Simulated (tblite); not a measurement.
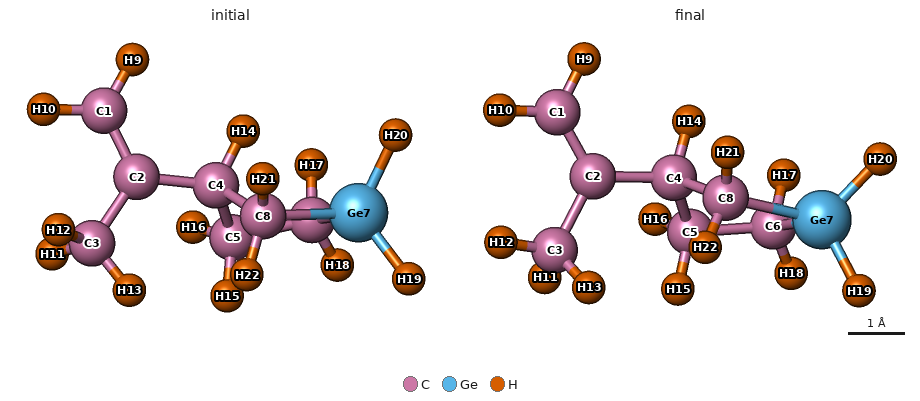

The structure of C₇H₁₄Ge before (left) and after (right) a relaxation, at one scale.

Style: ball-and-stick. Shown at a tilt.

Theory: GFN2-xTB geometry optimisation, gas phase in tblite 0.8.0. 

> What changed between the two?

The energy falls by 56.3 kJ/mol in 120 geometry steps. The atom that moves furthest after the best rigid fit is H11 (0.76 Å). By element the largest moves are H 0.76 Å, C 0.34 Å, Ge 0.14 Å. Among the contacts that change: C2–C4 1.458 → 1.506 Å, Ge7–H20 1.552 → 1.506 Å, C3–H11 1.125 → 1.090 Å, C1–H10 1.109 → 1.077 Å. Bond angles that change, for instance: C4–C8–Ge7 94.5° → 103.0°, H19–Ge7–H20 114.2° → 106.3°, H21–C8–H22 114.8° → 107.4°. Among other motions, torsion angles change about C2–C3 by about 40°.

Timing: the GFN2-xTB geometry optimisation behind this (22 atoms in its input) took 0.99 s of wall time on one thread of Arm Neoverse V1, with a peak memory of 0.18 GiB. The host was shared with other jobs.
